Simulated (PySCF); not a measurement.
**Geometry relaxation, with input and output: GeN2H9Cl**

System: GeN2H9Cl.
Method: PBE0-D3(BJ)/def2-SVPD geometry optimisation, gas phase (PySCF 2.14.0).

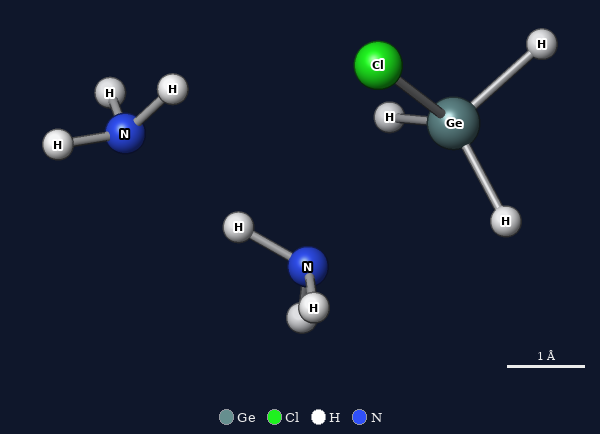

**Figure 1.** The input geometry (ball-and-stick view, seen at a tilt). Sticks mark near contacts. Bond lengths as drawn: Cl–Ge 2.08 Å, Ge–H 1.49 to 1.56 Å and H–N 1.01 to 1.04 Å.

## Input file
```
{"job": {"xc": "PBE0", "basis": "def2-SVPD", "d3": "d3bj", "grid": 2, "kind": "geom", "shake": 0.01}, "charge": 0, "multiplicity": 1, "parts": [{"atoms": "0-4", "charge": 0, "multiplicity": 1}, {"atoms": "5-8", "charge": 0, "multiplicity": 1}, {"atoms": "9-12", "charge": 0, "multiplicity": 1}]}
Ge    -0.271061    -0.324974    -0.302763
Cl     1.684443     0.171749     0.199034
H     -0.924524     1.065898    -0.598524
H     -0.323150    -1.060384    -1.592207
H     -1.027537    -0.865757     0.856208
N      0.624172    -2.797581     0.174294
H     -0.051244    -3.547976     0.192410
H      1.364450    -3.067592    -0.487797
H      1.069140    -2.765485     1.118581
N      2.034510    -2.334447     2.753187
H      1.372743    -2.115430     3.492661
H      2.846917    -2.778363     3.174661
H      2.319802    -1.441325     2.335852
```

The first line tells a small driver script what to run in PySCF; the rest is the geometry in Å.

Hardware: 1 CPU thread, shared host.

Run as:
```bash
OMP_NUM_THREADS=1 python <driver script> task.json out
```

## Log
```
step   0  E = -2651.13919664  max force = 0.040045
step   1  E = -2651.14740055  max force = 0.008180
step   2  E = -2651.14786908  max force = 0.004529
step   3  E = -2651.14820261  max force = 0.002714
step   4  E = -2651.14834272  max force = 0.002963
step   5  E = -2651.14847872  max force = 0.003185
step   6  E = -2651.14855374  max force = 0.001776
step   7  E = -2651.14859517  max force = 0.000934
step   8  E = -2651.14861997  max force = 0.000938
step   9  E = -2651.14864177  max force = 0.001221
step  10  E = -2651.14865824  max force = 0.000785
step  11  E = -2651.14867032  max force = 0.000312
optimisation converged
```

## Trajectory as extended XYZ (Å, eV, eV/Å), 12 frames, from step=0 to step=11
```
13
Properties=species:S:1:pos:R:3:forces:R:3 step=0 energy=-72141.17207
Ge   -0.2711   -0.3250   -0.3028   -1.9670   0.4699  -0.6428
Cl    1.6844    0.1718    0.1990    2.0592   0.5079   0.5646
H    -0.9245    1.0659   -0.5985    0.1678   0.0075   0.0579
H    -0.3231   -1.0604   -1.5922   -0.0385  -0.4304  -0.7374
H    -1.0275   -0.8658    0.8562   -0.4122  -0.3172   0.6946
N     0.6242   -2.7976    0.1743    0.9739  -0.0741   0.2761
H    -0.0512   -3.5480    0.1924   -0.2289  -0.2307  -0.0843
H     1.3644   -3.0676   -0.4878   -0.4048   0.0951   0.3434
H     1.0691   -2.7655    1.1186   -0.1911  -0.1382  -0.6024
N     2.0345   -2.3344    2.7532    0.0654   0.3397  -0.0563
H     1.3727   -2.1154    3.4927    0.0616  -0.0161   0.0441
H     2.8469   -2.7784    3.1747   -0.0671   0.1099  -0.0388
H     2.3198   -1.4413    2.3359   -0.0183  -0.3234   0.1813
13
Properties=species:S:1:pos:R:3:forces:R:3 step=1 energy=-72141.39531
Ge   -0.3669   -0.2949   -0.3266    0.3264  -0.0197   0.0983
Cl    1.7482    0.1845    0.2266   -0.4206  -0.1251  -0.0983
H    -0.9019    1.1320   -0.5726   -0.0091   0.0845  -0.0048
H    -0.4018   -1.0696   -1.6518   -0.0030   0.0733   0.1411
H    -1.1015   -0.8903    0.8848    0.0843   0.0440  -0.1324
N     0.6582   -2.8736    0.1344   -0.1587  -0.0934  -0.0986
H    -0.0370   -3.6162    0.1107    0.0597   0.0237  -0.0078
H     1.3765   -3.1120   -0.5406    0.0559  -0.0166  -0.0677
H     1.0960   -2.8809    1.0570    0.0751  -0.0017   0.1787
N     2.0386   -2.2827    2.8213   -0.0414  -0.0570   0.0006
H     1.4109   -2.0545    3.5862    0.0140   0.0048   0.0245
H     2.8828   -2.6785    3.2230    0.0050   0.0245   0.0068
H     2.2849   -1.4089    2.3633    0.0124   0.0586  -0.0404
13
Properties=species:S:1:pos:R:3:forces:R:3 step=2 energy=-72141.40806
Ge   -0.3722   -0.2781   -0.3269    0.2329   0.1460   0.0639
Cl    1.7315    0.1680    0.2288   -0.2260  -0.0566  -0.0583
H    -0.8971    1.1585   -0.5681    0.0041  -0.0112   0.0062
H    -0.4081   -1.0499   -1.6434   -0.0069  -0.0066   0.0100
H    -1.1006   -0.8782    0.8741    0.0012  -0.0153  -0.0116
N     0.6626   -2.8950    0.1356   -0.0106  -0.0323   0.0035
H    -0.0264   -3.6409    0.1079    0.0265  -0.0346  -0.0018
H     1.3845   -3.1230   -0.5422   -0.0051  -0.0031   0.0136
H     1.0994   -2.8962    1.0640   -0.0069  -0.0110  -0.0233
N     2.0348   -2.2783    2.8201   -0.0109   0.0007  -0.0078
H     1.4143   -2.0500    3.5910    0.0039   0.0115   0.0135
H     2.8841   -2.6673    3.2181    0.0132   0.0148   0.0002
H     2.2757   -1.4036    2.3576   -0.0154  -0.0023  -0.0082
13
Properties=species:S:1:pos:R:3:forces:R:3 step=3 energy=-72141.41714
Ge   -0.3698   -0.2405   -0.3227   -0.0139   0.1396  -0.0102
Cl    1.7166    0.1660    0.2310    0.0630   0.0037   0.0135
H    -0.8907    1.1977   -0.5583   -0.0028  -0.0279   0.0078
H    -0.4093   -1.0163   -1.6322    0.0007  -0.0392  -0.0524
H    -1.0942   -0.8561    0.8672   -0.0321  -0.0378   0.0535
N     0.6601   -2.9368    0.1326    0.0669   0.0375   0.0554
H    -0.0076   -3.7000    0.1015   -0.0084  -0.0708   0.0026
H     1.3910   -3.1446   -0.5424   -0.0173  -0.0056   0.0239
H     1.0946   -2.9259    1.0636   -0.0464  -0.0171  -0.0907
N     2.0286   -2.2702    2.8214    0.0097   0.0272  -0.0015
H     1.4207   -2.0406    3.6022    0.0008   0.0075   0.0015
H     2.8897   -2.6441    3.2090    0.0059   0.0132  -0.0072
H     2.2527   -1.3962    2.3476   -0.0261  -0.0302   0.0037
13
Properties=species:S:1:pos:R:3:forces:R:3 step=4 energy=-72141.42095
Ge   -0.3665   -0.2101   -0.3182   -0.1350   0.0550  -0.0401
Cl    1.7171    0.1682    0.2338    0.1523   0.0263   0.0367
H    -0.8897    1.2264   -0.5494    0.0053  -0.0208   0.0102
H    -0.4075   -0.9918   -1.6260    0.0075  -0.0190  -0.0300
H    -1.0885   -0.8401    0.8678   -0.0124  -0.0183   0.0355
N     0.6565   -2.9684    0.1293    0.0375   0.0308   0.0301
H     0.0074   -3.7479    0.0958   -0.0043  -0.0504   0.0012
H     1.3953   -3.1617   -0.5412   -0.0105  -0.0052   0.0159
H     1.0863   -2.9497    1.0610   -0.0288  -0.0113  -0.0535
N     2.0236   -2.2637    2.8228    0.0059   0.0187   0.0043
H     1.4254   -2.0339    3.6111    0.0011   0.0028  -0.0003
H     2.8954   -2.6230    3.2004    0.0036   0.0124  -0.0063
H     2.2300   -1.3917    2.3381   -0.0222  -0.0211  -0.0039
13
Properties=species:S:1:pos:R:3:forces:R:3 step=5 energy=-72141.42465
Ge   -0.3613   -0.1718   -0.3106   -0.1638  -0.0503  -0.0437
Cl    1.7277    0.1762    0.2380    0.1407   0.0275   0.0362
H    -0.8866    1.2620   -0.5338    0.0116   0.0050   0.0095
H    -0.4023   -0.9597   -1.6176    0.0133   0.0106   0.0054
H    -1.0769   -0.8198    0.8728    0.0165   0.0088   0.0055
N     0.6495   -3.0108    0.1238   -0.0124   0.0035  -0.0088
H     0.0284   -3.8138    0.0871    0.0039  -0.0113  -0.0003
H     1.4000   -3.1843   -0.5386    0.0042  -0.0011  -0.0003
H     1.0714   -2.9813    1.0567    0.0009  -0.0018   0.0091
N     2.0154   -2.2550    2.8246   -0.0058   0.0006   0.0041
H     1.4315   -2.0255    3.6236    0.0024  -0.0011   0.0011
H     2.9039   -2.5896    3.1856    0.0020   0.0125  -0.0044
H     2.1912   -1.3873    2.3216   -0.0134  -0.0028  -0.0134
13
Properties=species:S:1:pos:R:3:forces:R:3 step=6 energy=-72141.42669
Ge   -0.3564   -0.1489   -0.3030   -0.0913  -0.0759  -0.0217
Cl    1.7417    0.1829    0.2426    0.0625   0.0128   0.0173
H    -0.8793    1.2855   -0.5173    0.0111   0.0117   0.0069
H    -0.3952   -0.9376   -1.6103    0.0107   0.0208   0.0185
H    -1.0629   -0.8074    0.8811    0.0237   0.0176  -0.0080
N     0.6431   -3.0415    0.1200   -0.0264  -0.0142  -0.0217
H     0.0444   -3.8618    0.0798    0.0051   0.0123  -0.0016
H     1.4032   -3.1988   -0.5356    0.0083   0.0036  -0.0059
H     1.0582   -3.0041    1.0549    0.0125   0.0030   0.0324
N     2.0063   -2.2482    2.8238   -0.0122  -0.0097   0.0010
H     1.4357   -2.0197    3.6325    0.0017  -0.0009   0.0022
H     2.9096   -2.5588    3.1690    0.0018   0.0111  -0.0042
H     2.1530   -1.3846    2.3048   -0.0075   0.0079  -0.0151
13
Properties=species:S:1:pos:R:3:forces:R:3 step=7 energy=-72141.42782
Ge   -0.3507   -0.1407   -0.2952   -0.0025  -0.0480   0.0030
Cl    1.7554    0.1845    0.2471   -0.0078  -0.0026  -0.0019
H    -0.8685    1.2962   -0.5011    0.0054   0.0071   0.0035
H    -0.3877   -0.9259   -1.6039    0.0037   0.0136   0.0127
H    -1.0480   -0.8030    0.8915    0.0142   0.0108  -0.0063
N     0.6387   -3.0598    0.1184   -0.0139  -0.0146  -0.0129
H     0.0545   -3.8903    0.0741    0.0011   0.0177  -0.0030
H     1.4056   -3.2048   -0.5323    0.0049   0.0053  -0.0039
H     1.0486   -3.0185    1.0557    0.0095   0.0025   0.0228
N     1.9964   -2.2426    2.8199   -0.0110  -0.0088  -0.0005
H     1.4376   -2.0158    3.6373    0.0001   0.0003   0.0016
H     2.9117   -2.5326    3.1509    0.0010   0.0082  -0.0052
H     2.1183   -1.3823    2.2889   -0.0049   0.0084  -0.0099
13
Properties=species:S:1:pos:R:3:forces:R:3 step=8 energy=-72141.42849
Ge   -0.3444   -0.1439   -0.2878    0.0483  -0.0092   0.0158
Cl    1.7662    0.1800    0.2500   -0.0390  -0.0100  -0.0125
H    -0.8576    1.2958   -0.4880    0.0001  -0.0002   0.0016
H    -0.3820   -0.9239   -1.5984   -0.0029   0.0017   0.0023
H    -1.0352   -0.8057    0.9015    0.0019   0.0005   0.0003
N     0.6374   -3.0658    0.1188    0.0020  -0.0073  -0.0012
H     0.0581   -3.8993    0.0693   -0.0029   0.0134  -0.0042
H     1.4078   -3.2039   -0.5295    0.0009   0.0038  -0.0003
H     1.0438   -3.0253    1.0581    0.0029   0.0002   0.0057
N     1.9871   -2.2383    2.8146   -0.0061  -0.0028   0.0005
H     1.4374   -2.0137    3.6387   -0.0009   0.0008   0.0008
H     2.9109   -2.5140    3.1346   -0.0001   0.0049  -0.0051
H     2.0916   -1.3795    2.2771   -0.0042   0.0042  -0.0037
13
Properties=species:S:1:pos:R:3:forces:R:3 step=9 energy=-72141.42909
Ge   -0.3364   -0.1536   -0.2797    0.0628   0.0212   0.0173
Cl    1.7771    0.1702    0.2499   -0.0413  -0.0106  -0.0158
H    -0.8461    1.2885   -0.4750   -0.0036  -0.0050   0.0008
H    -0.3786   -0.9281   -1.5925   -0.0083  -0.0081  -0.0059
H    -1.0221   -0.8130    0.9130   -0.0073  -0.0074   0.0058
N     0.6386   -3.0650    0.1198    0.0137   0.0010   0.0079
H     0.0581   -3.8969    0.0632   -0.0053   0.0057  -0.0050
H     1.4111   -3.1994   -0.5268   -0.0012   0.0003   0.0023
H     1.0417   -3.0292    1.0612   -0.0033  -0.0018  -0.0097
N     1.9771   -2.2336    2.8090   -0.0006   0.0044   0.0023
H     1.4357   -2.0122    3.6395   -0.0009   0.0005   0.0006
H     2.9081   -2.4974    3.1179   -0.0014   0.0018  -0.0032
H     2.0662   -1.3754    2.2673   -0.0033  -0.0018   0.0026
13
Properties=species:S:1:pos:R:3:forces:R:3 step=10 energy=-72141.42954
Ge   -0.3292   -0.1642   -0.2729    0.0404   0.0280   0.0082
Cl    1.7858    0.1591    0.2448   -0.0205  -0.0058  -0.0113
H    -0.8376    1.2793   -0.4645   -0.0039  -0.0054   0.0012
H    -0.3803   -0.9352   -1.5873   -0.0102  -0.0103  -0.0070
H    -1.0113   -0.8211    0.9230   -0.0082  -0.0086   0.0070
N     0.6422   -3.0606    0.1197    0.0150   0.0048   0.0092
H     0.0559   -3.8876    0.0557   -0.0047   0.0000  -0.0047
H     1.4160   -3.1949   -0.5253   -0.0003  -0.0031   0.0025
H     1.0416   -3.0316    1.0630   -0.0057  -0.0022  -0.0147
N     1.9687   -2.2295    2.8061    0.0015   0.0071   0.0025
H     1.4338   -2.0112    3.6415   -0.0003  -0.0001   0.0018
H     2.9048   -2.4855    3.1059   -0.0013   0.0000   0.0000
H     2.0468   -1.3713    2.2624   -0.0019  -0.0044   0.0053
13
Properties=species:S:1:pos:R:3:forces:R:3 step=11 energy=-72141.42986
Ge   -0.3238   -0.1717   -0.2680    0.0036   0.0160  -0.0032
Cl    1.7928    0.1494    0.2350    0.0055   0.0001  -0.0035
H    -0.8326    1.2723   -0.4562   -0.0020  -0.0023   0.0017
H    -0.3873   -0.9416   -1.5829   -0.0085  -0.0061  -0.0030
H    -1.0022   -0.8271    0.9314   -0.0029  -0.0049   0.0046
N     0.6471   -3.0568    0.1176    0.0082   0.0043   0.0047
H     0.0538   -3.8783    0.0465   -0.0017  -0.0023  -0.0032
H     1.4224   -3.1934   -0.5250    0.0021  -0.0046   0.0011
H     1.0420   -3.0343    1.0628   -0.0043  -0.0012  -0.0103
N     1.9623   -2.2258    2.8068    0.0005   0.0051   0.0006
H     1.4325   -2.0102    3.6461    0.0003  -0.0001   0.0029
H     2.9020   -2.4767    3.0993   -0.0004  -0.0007   0.0028
H     2.0322   -1.3675    2.2621   -0.0002  -0.0032   0.0048
```

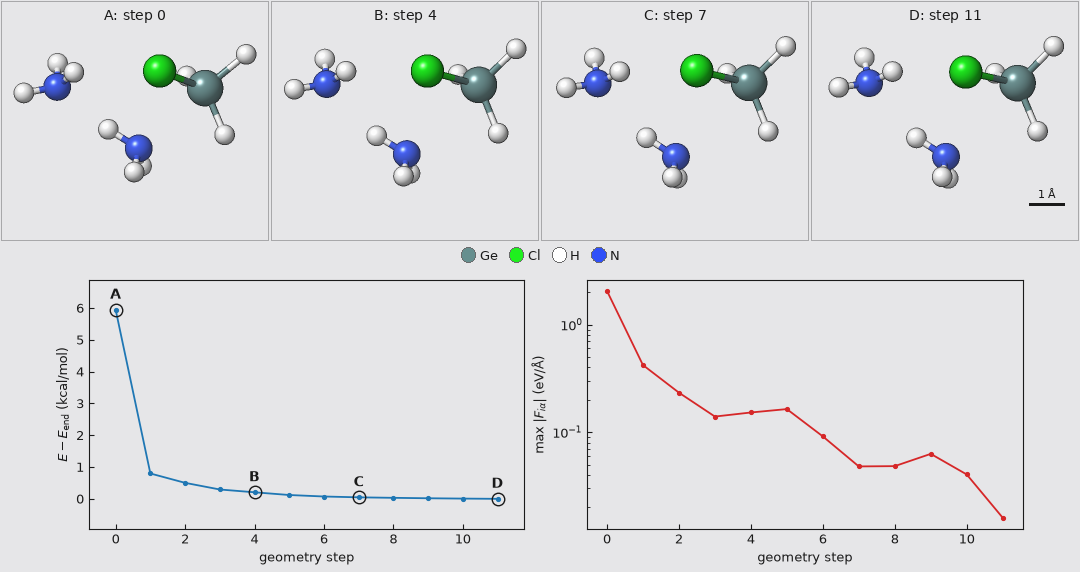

**Figure 2.** Frames of the relaxation (ball-and-stick view, seen at a tilt) above the curves, on which the letters mark them (steps are counted from 0).

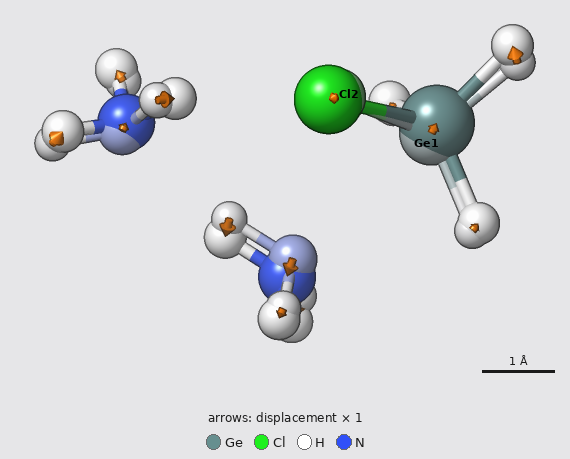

**Figure 3.** Start (faint) and end (solid) with the displacements as orange arrows, at true length (ball-and-stick view, seen at a tilt). The two geometries are laid on each other by the best rigid fit. H7 moves most after the best rigid fit: 0.37 Å. By element the largest moves are H 0.37 Å, N 0.27 Å, Ge 0.16 Å, Cl 0.13 Å. Distances before and after: Ge1–Cl2 2.079 → 2.199 Å, Ge1–H4 1.485 → 1.525 Å, Ge1–H3 1.565 → 1.542 Å, N6–H9 1.044 → 1.025 Å. Among the angles that change: H3–Ge1–H4 105.1° → 110.7°, Cl2–Ge1–H5 112.2° → 108.1°, Cl2–Ge1–H4 111.1° → 108.1°. Over 11 geometry steps the energy falls by 5.94 kcal/mol. Largest force component: 2.1 eV/Å at the start, 0.016 eV/Å at the end. (Atoms are counted from 1 in the order of the input.)

## Key numbers

- outcome: converged
- total energy: −2651.148670 hartree
- dipole moment: 1.71 D
- point group: C1
- wall time: 3.2 min
- peak memory: 0.79 GiB

Hardware used: one thread of Arm Neoverse V1. The machine was shared with other jobs.
